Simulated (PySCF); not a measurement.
**Run report: C5H9NOSi, NMR shielding calculation**

System: C5H9NOSi.
Method: GIAO mPW1PW91/pcSseg-1 NMR shielding, non-relativistic, gas phase (PySCF 2.14.0).

The geometry comes from this level: GFN2-xTB. Figures and captions count atoms from 1; the log counts them from 0 in places.

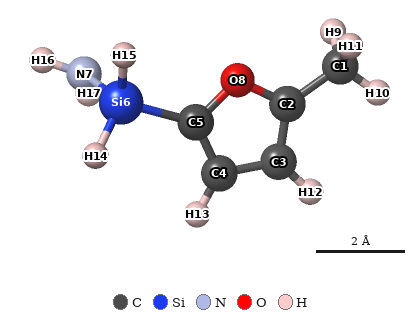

**Figure 1.** The input geometry (ball-and-stick view, seen on its broad side; atoms are numbered from 1 in the order of the input).

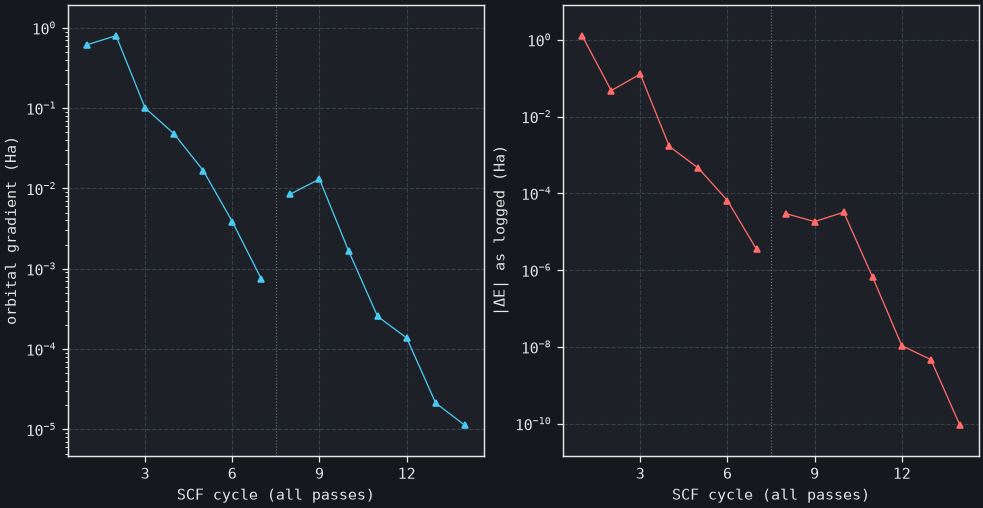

**Figure 2.** Convergence of the self-consistent field: orbital gradient and size of the energy change against the SCF cycle. The dotted line marks the change from a coarse to the final integration grid. The first 7 cycles use a coarse grid, the final grid takes over at cycle 8, and the field converges after 14 cycles in all.

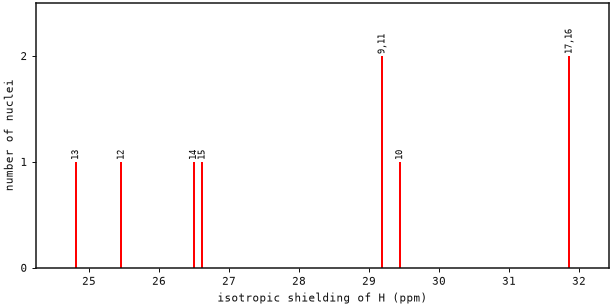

**Figure 3.** Isotropic shieldings of the hydrogen nuclei in this fixed geometry, labelled by atom number; shielding grows to the right, so chemical shift grows to the left. The least shielded is H13 (24.8 ppm), the most shielded H16 (31.9 ppm).

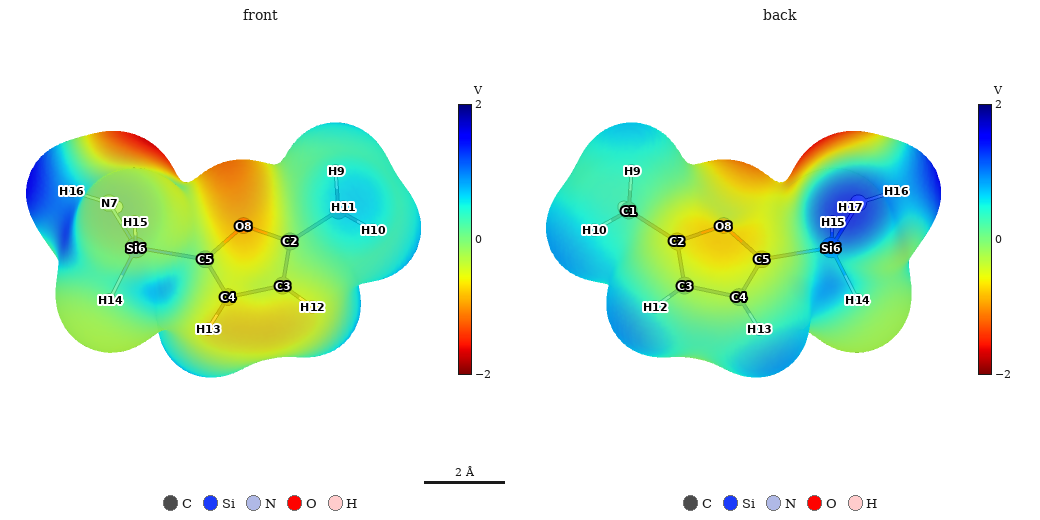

**Figure 4.** The molecular electrostatic potential painted on the density surface at 0.002 e/bohr³, seen at a tilt and from behind; the colour scale runs from red (negative) to blue (positive).

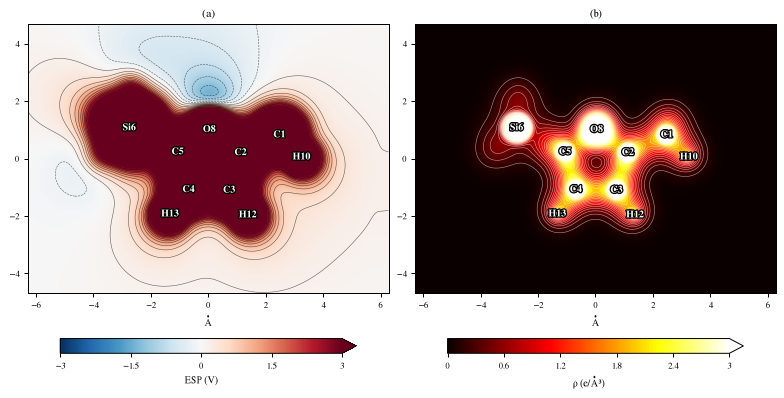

**Figure 5.** (a) molecular electrostatic potential; (b) total electron density on the plane of atoms C4, C3 and H12. The section cuts through C, Si, O and H sites. C–C (1.37 Å): ρ is about 2.2 e/Å³ halfway. C–Si (1.87 Å): ρ at the midpoint is about 0.96 e/Å³. C–C (1.41 Å): ρ at the midpoint is about 2 e/Å³.

The input and output of the run follow.

Input file:
```
{"job": {"kind": "nmr", "xc": "mPW1PW91", "basis": "pcSseg-1", "pop": true}, "charge": 0, "multiplicity": 1}
C     -2.865704     0.625166     0.578452
C     -1.619491    -0.064211     0.147994
C     -1.355116    -1.378483    -0.109283
C      0.006202    -1.437903    -0.482849
C      0.491201    -0.161027    -0.425887
Si     2.171842     0.579088    -0.778633
N      2.991401     0.660124     0.736367
O     -0.508717     0.672420    -0.043359
H     -2.736759     1.065891     1.566845
H     -3.686120    -0.085589     0.611771
H     -3.113150     1.427935    -0.114984
H     -2.044806    -2.195430    -0.041066
H      0.560570    -2.311945    -0.759760
H      2.811324    -0.271866    -1.798118
H      2.057380     1.958384    -1.248268
H      3.923788     1.038823     0.769289
H      2.909159    -0.109349     1.381579
```

The first line tells a small driver script what to run in PySCF; the rest is the geometry in Å.

Launch command:
```bash
OMP_NUM_THREADS=1 python <driver script> task.json out
```

What the program printed:
```
coarse grid: 14784 points
cycle   1  E = -615.1732252641  dE =  1.276e+00  |g| = 6.157e-01  |ddm| = 3.845e+00
cycle   2  E = -615.1258326415  dE =  4.739e-02  |g| = 7.982e-01  |ddm| = 1.187e+00
cycle   3  E = -615.2535361281  dE = -1.277e-01  |g| = 1.006e-01  |ddm| = 7.203e-01
cycle   4  E = -615.2551998873  dE = -1.664e-03  |g| = 4.776e-02  |ddm| = 1.040e-01
cycle   5  E = -615.2556529823  dE = -4.531e-04  |g| = 1.673e-02  |ddm| = 5.206e-02
cycle   6  E = -615.2557177818  dE = -6.480e-05  |g| = 3.873e-03  |ddm| = 1.838e-02
cycle   7  E = -615.2557212752  dE = -3.493e-06  |g| = 7.464e-04  |ddm| = 3.723e-03
final grid: 138520 points
cycle   8  E = -615.3110939020  dE = -2.973e-05  |g| = 8.521e-03  |ddm| = 3.249e-02
cycle   9  E = -615.3110755461  dE =  1.836e-05  |g| = 1.308e-02  |ddm| = 1.473e-02
cycle  10  E = -615.3111077436  dE = -3.220e-05  |g| = 1.682e-03  |ddm| = 9.313e-03
cycle  11  E = -615.3111083878  dE = -6.441e-07  |g| = 2.555e-04  |ddm| = 1.640e-03
cycle  12  E = -615.3111083986  dE = -1.077e-08  |g| = 1.380e-04  |ddm| = 3.332e-04
cycle  13  E = -615.3111084032  dE = -4.655e-09  |g| = 2.131e-05  |ddm| = 1.308e-04
cycle  14  E = -615.3111084033  dE = -9.095e-11  |g| = 1.129e-05  |ddm| = 3.172e-05
converged SCF energy = -615.3111084033

GIAO shielding tensors (ppm)
atom      isotropic    diamagn.    paramagn.     s11        s22        s33       span
  0 C      169.238     244.470     -75.232    157.748    161.700    188.267     30.519
  1 C       22.391     258.819    -236.429    -54.898     25.548     96.523    151.420
  2 C       72.112     256.331    -184.219    -10.370     73.898    152.808    163.179
  3 C       55.767     256.004    -200.238    -43.078     57.562    152.816    195.895
  4 C       27.841     257.078    -229.237    -48.879     25.010    107.392    156.271
  5 Si     397.846     880.579    -482.733    372.791    389.147    431.601     58.810
  6 N      256.555     315.761     -59.206    215.358    253.244    301.064     85.706
  7 O        8.229     401.061    -392.832   -131.534    -77.362    233.583    365.116
  8 H       29.177      28.003       1.174     24.872     27.219     35.439     10.566
  9 H       29.438      27.228       2.210     24.521     28.731     35.062     10.542
 10 H       29.194      27.560       1.634     24.668     27.541     35.372     10.704
 11 H       25.460      33.916      -8.456     23.113     25.983     27.283      4.170
 12 H       24.809      33.593      -8.784     22.934     24.413     27.078      4.144
 13 H       26.492      29.109      -2.618     23.085     24.731     31.660      8.575
 14 H       26.615      29.382      -2.767     23.875     24.642     31.328      7.453
 15 H       31.879      27.951       3.928     24.445     26.782     44.409     19.964
 16 H       31.839      32.144      -0.305     24.318     29.592     41.606     17.287
```

Summary:

```csv
quantity,value
outcome,converged
total energy,−615.311108 hartree
HOMO,−6.38 eV
LUMO,−0.09 eV
dipole moment,1.22 D
"isotropic shielding, C",22.4 to 169.2 ppm
"isotropic shielding, Si",397.8 ppm
"isotropic shielding, N",256.6 ppm
"isotropic shielding, O",8.2 ppm
"isotropic shielding, H",24.8 to 31.9 ppm
hardware,"1 CPU thread, shared host"
wall time,35 s
peak memory,0.85 GiB
```

Remarks:

Settings chosen away from the usual ones: mPW1PW91/pcSseg-1.

Hardware: one thread of Arm Neoverse V1. The machine was shared with other jobs.
